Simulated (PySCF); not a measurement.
# C₅H₅N: a tour of settings, part 2 of 2

PySCF 2.14.0. Atoms count from 0. Earlier steps stand in the parts before.

## Step 5: NMR shieldings: PBE0/Sadlej pVTZ

The job: settings as JSON, then the geometry in Å.

```
{"job": {"kind": "nmr", "xc": "PBE0", "basis": "Sadlej pVTZ", "pop": false}, "charge": 0, "multiplicity": 1}
N      1.871377    -0.206860     2.139024
C      1.397719    -0.336640     1.105144
C      0.827184    -0.512520    -0.190119
C     -0.663024    -0.658546    -0.361972
C     -1.038139     0.652249     0.256586
C     -0.000701     0.578046    -0.820427
H      1.466416    -1.098112    -0.847890
H     -1.235262    -1.437938    -0.816171
H     -0.735176     0.868056     1.273863
H     -2.001000     1.068467    -0.011320
H      0.116032     1.086469    -1.752681
```

Method: GIAO PBE0/Sadlej pVTZ NMR shielding, non-relativistic, gas phase.

The log of the run:

```text
coarse grid: 9592 points
cycle   1  E = -247.8850922961  dE =  1.183e+00  |g| = 4.131e-01  |ddm| = 4.424e+01
cycle   2  E = -247.7601926867  dE =  1.249e-01  |g| = 8.641e-01  |ddm| = 5.117e+00
cycle   3  E = -247.9276672238  dE = -1.675e-01  |g| = 9.836e-02  |ddm| = 2.093e+00
cycle   4  E = -247.9298073957  dE = -2.140e-03  |g| = 3.912e-02  |ddm| = 9.794e-01
cycle   5  E = -247.9301672582  dE = -3.599e-04  |g| = 7.133e-03  |ddm| = 2.271e-01
cycle   6  E = -247.9301807183  dE = -1.346e-05  |g| = 1.790e-03  |ddm| = 6.898e-02
cycle   7  E = -247.9301814849  dE = -7.667e-07  |g| = 5.195e-04  |ddm| = 1.392e-02
final grid: 93896 points
cycle   8  E = -247.9405485428  dE = -2.856e-05  |g| = 6.002e-03  |ddm| = 5.882e-01
cycle   9  E = -247.9405462265  dE =  2.316e-06  |g| = 6.857e-03  |ddm| = 1.599e-01
cycle  10  E = -247.9405582358  dE = -1.201e-05  |g| = 8.046e-04  |ddm| = 6.289e-02
cycle  11  E = -247.9405583469  dE = -1.111e-07  |g| = 4.367e-04  |ddm| = 4.131e-03
cycle  12  E = -247.9405583863  dE = -3.935e-08  |g| = 9.463e-05  |ddm| = 1.499e-03
cycle  13  E = -247.9405583884  dE = -2.109e-09  |g| = 2.767e-05  |ddm| = 7.163e-04
cycle  14  E = -247.9405583886  dE = -1.784e-10  |g| = 5.544e-06  |ddm| = 2.765e-04
converged SCF energy = -247.9405583886

GIAO shielding tensors (ppm)
atom      isotropic    diamagn.    paramagn.     s11        s22        s33       span
  0 N      -20.819     328.413    -349.233   -195.453   -182.613    315.608    511.061
  1 C       91.950     274.372    -182.422    -13.341      0.239    288.953    302.294
  2 C      167.201     185.508     -18.306    154.771    156.507    190.326     35.554
  3 C      189.746     254.344     -64.598    157.478    202.364    209.397     51.920
  4 C      167.420     171.904      -4.484    134.780    171.310    196.171     61.391
  5 C      189.804     254.156     -64.352    157.507    202.422    209.483     51.976
  6 H       29.308      28.663       0.645     22.426     27.071     38.427     16.002
  7 H       29.408      39.779     -10.371     23.037     26.320     38.866     15.829
  8 H       30.760      32.052      -1.293     24.835     29.312     38.132     13.296
  9 H       30.315      32.853      -2.539     25.038     25.786     40.120     15.082
 10 H       29.411      39.773     -10.362     23.039     26.318     38.876     15.837
```

Wall time 18 s (1 thread of Arm Neoverse V1, shared host); peak memory 0.78 GiB.

This run: δ C1 105.4, C2 30.2, C4 29.9, C3 7.6, H6 2.78, H7 2.67 ppm (means over like atoms).

## Step 6: Ultraviolet spectrum: OLYP/IGLO-III

The job, as its differences from that of step 5:

```diff
@@ -1,2 +1,2 @@
-{"job": {"kind": "nmr", "xc": "PBE0", "basis": "Sadlej pVTZ", "pop": false}, "charge": 0, "multiplicity": 1}
+{"job": {"kind": "uv", "xc": "OLYP", "basis": "IGLO-III", "nstates": 12, "ntriplets": 2, "tda": true, "scf": {"guess": "huckel"}}, "charge": 0, "multiplicity": 1}
 N      1.871377    -0.206860     2.139024
```

Level: TDA OLYP/IGLO-III, vertical, gas phase, core orbitals frozen in the response.

The log of the run:

```text
final grid: 93896 points
cycle   1  E = -239.1247450258  dE =  6.017e+00  |g| = 4.977e+00  |ddm| = 4.311e+00
cycle   2  E = -147.2430052983  dE =  9.188e+01  |g| = 1.470e+01  |ddm| = 4.036e+02
cycle   3  E = -236.9581899666  dE = -8.972e+01  |g| = 6.087e+00  |ddm| = 4.015e+02
cycle   4  E = -242.0592437934  dE = -5.101e+00  |g| = 3.809e+00  |ddm| = 1.177e+02
cycle   5  E = -247.6049215940  dE = -5.546e+00  |g| = 1.462e+00  |ddm| = 3.238e+00
cycle   6  E = -247.9699747704  dE = -3.651e-01  |g| = 1.001e+00  |ddm| = 1.482e+00
cycle   7  E = -248.1731113177  dE = -2.031e-01  |g| = 3.776e-01  |ddm| = 9.087e-01
cycle   8  E = -248.2024692165  dE = -2.936e-02  |g| = 6.862e-02  |ddm| = 2.609e-01
cycle   9  E = -248.2034875956  dE = -1.018e-03  |g| = 2.899e-02  |ddm| = 8.322e-02
cycle  10  E = -248.2036736285  dE = -1.860e-04  |g| = 6.931e-03  |ddm| = 2.514e-02
cycle  11  E = -248.2036834486  dE = -9.820e-06  |g| = 2.791e-03  |ddm| = 7.441e-03
cycle  12  E = -248.2036851876  dE = -1.739e-06  |g| = 8.393e-04  |ddm| = 2.143e-03
cycle  13  E = -248.2036853591  dE = -1.716e-07  |g| = 2.191e-04  |ddm| = 8.754e-04
cycle  14  E = -248.2036853695  dE = -1.041e-08  |g| = 5.730e-05  |ddm| = 2.357e-04
cycle  15  E = -248.2036853703  dE = -8.172e-10  |g| = 1.168e-05  |ddm| = 7.109e-05
converged SCF energy = -248.2036853703

Static polarisability (au): isotropic 57.669, principal 47.877 54.049 71.082

Singlet excitations
state   eV       nm        f      main configurations
  1   6.4511    192.2   0.00580   H->L 0.98
  2   6.6935    185.2   0.00374   H->L+1 0.93
  3   6.9067    179.5   0.00216   H-1->L 0.97
  4   7.1049    174.5   0.00533   H->L+2 0.96
  5   7.2105    171.9   0.00144   H->L+3 0.98
  6   7.4529    166.4   0.05587   H-1->L+1 0.48, H-2->L 0.40
  7   7.5122    165.0   0.03259   H->L+4 0.80, H->L+6 0.13
  8   7.5145    165.0   0.01893   H->L+5 0.97
  9   7.5786    163.6   0.01283   H-1->L+2 0.87, H-2->L+1 0.12
 10   7.6694    161.7   0.00045   H-2->L+1 0.64, H-1->L+3 0.28
 11   7.7308    160.4   0.05052   H-2->L 0.39, H-1->L+4 0.33, H-1->L+1 0.11
 12   7.7474    160.0   0.00169   H-1->L+3 0.55, H-2->L+1 0.18, H-3->L 0.17

Triplet excitations (Tamm-Dancoff, eV): 6.1743 6.2135
```

Run time: 38 s. Hardware: 1 thread of Arm Neoverse V1, shared host; peak memory 0.73 GiB.

Frontier orbitals and where they lie:

```tsv
orbital	eV	atoms
HOMO−3	-8.25	C4 42 %, C3 21 %, C5 21 %
HOMO−2	-8.00	N0 50 %, C1 36 %, C2 5 %
HOMO−1	-7.38	N0 39 %, C1 22 %, C2 16 %
HOMO	-6.87	C5 31 %, C3 31 %, C4 11 %
LUMO	-0.53	H6 16 %, C1 13 %, N0 12 %
LUMO+1	-0.39	N0 24 %, C1 21 %, C2 16 %
LUMO+2	0.16	H9 17 %, C1 15 %, N0 14 %
```

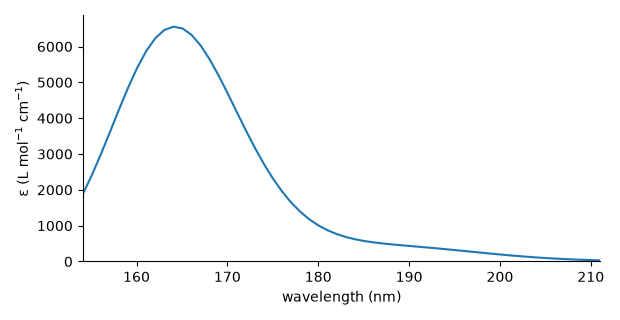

Absorption spectrum: each of the 12 states is a Gaussian band of 0.4 eV half-width at 1/e. Beyond the last state computed it falls off for lack of states.

Ground-state properties from the same run:

```tsv
property	computed
dipole moment (D)	4.63
polarisability (Å³)	8.55
HOMO–LUMO gap (eV)	6.34
−ε(HOMO) (eV)	6.87
```

## Step 7: Run by run: NMR shifts

Shifts (ppm) of some atoms, chosen among heavy atoms and hydrogens apart, means over like atoms, with basis size and wall time:

```tsv
run	C1	C4	C2	C3	H6	H9	N0	functions	time
PBE0/pcSseg-1	123.2	27.0	26.3	7.5	2.10	1.33	298.5	127	30 s
PBE0/Sadlej pVTZ	105.4	29.9	30.2	7.6	2.78	1.77	293.3	189	18 s
```

## Step 8: Results

This closing draws on all 2 parts.

| quantity | value |
| --- | --- |
| largest coupling of the table (revPBE/aug-cc-pVDZ) | 1J(C,H) C3–H7, 218.5 Hz |
| 13C shifts against TMS (PBE0/pcSseg-1, means over atoms taken as alike) | 123.2, 27.0, 26.3, 7.5 ppm |
| 1H shifts against TMS (PBE0/pcSseg-1, means over atoms taken as alike) | 2.31, 2.10, 1.33, 1.27 ppm |
| 15N shifts against NH3 (PBE0/pcSseg-1) | 298.5 ppm |
| surface potential, least and greatest | -1.92 V and 1.39 V |
| lowest singlet (OLYP/IGLO-III) | 6.45 eV (192 nm), f = 0.006 |
| brightest single state of those computed | state 6, 7.45 eV, f = 0.056 |
| lowest triplet | 6.17 eV |
| range of the shift of C1 | 105.4 to 123.2 ppm |
| property runs in this session | 5, of which 1 failed and 0 gave unsound results |

**Reading.** Single values in the summary come from the first run of each kind that ended normally (OLYP/IGLO-III; PBE0/pcSseg-1; revPBE/aug-cc-pVDZ), which need not be the best level. Of the pairs tabulated at revPBE/aug-cc-pVDZ, C3–H7 (mean over like pairs) couples most strongly (218.5 Hz; Fermi contact 217.7 Hz). Couplings across rotatable bonds belong to this one conformer; where others are populated, the observed values are averages. C1 (nitrile carbon) lies farthest downfield among carbon, at 123.2 ppm; this is the usual window of a C≡N carbon, which has no attached hydrogen. At PBE0/pcSseg-1: The widest tensor belongs to N0: span 540 ppm, with a paramagnetic part of -371 ppm. States above −ε(HOMO) lie where TDDFT describes them poorly and they hang on the basis; the brightest is among them. The basis of OLYP/IGLO-III has no diffuse functions, so Rydberg states are missing and the high states are unreliable. In ppm, C1 moves most: its shift spreads over 17.8 ppm, from 105.4 (PBE0/Sadlej pVTZ) to 123.2 (PBE0/pcSseg-1). Couplings from bases without tight functions are rough.
